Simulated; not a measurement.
```yaml
crystal:
  periodic: [false, false, false]
  atoms:
    - {symbol: Si, position_ang: [0.023453, 2.562375, 1.336401]}
    - {symbol: H, position_ang: [-0.606194, 1.992132, 0.118696]}
    - {symbol: H, position_ang: [0.977153, 1.578195, 1.907583]}
    - {symbol: H, position_ang: [0.750386, 3.807274, 0.981115]}
    - {symbol: H, position_ang: [-1.027615, 2.871854, 2.338329]}
basis:
  gaussian: {orbitals: def2-TZVPP}
hamiltonian: {xc: {name: BLYP}, dispersion: d4}
```

Work out the structure from the coordinates.

The molecule is SiH₄. This geometry has Td symmetry. Coordination: 1 Si tetrahedral.

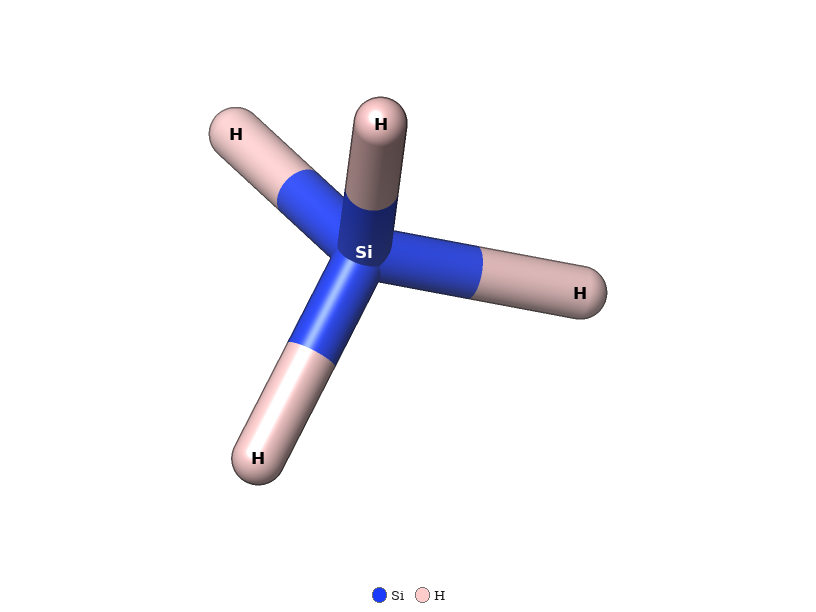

The picture comes from a calculation with the program.

Time and hardware: the BLYP-D4/def2-TZVPP run behind this (5 atoms in its input) took 29 s of wall time on one NVIDIA H100 GPU, with 3 threads (processor not recorded). The GPU was shared, and the program was a development build.
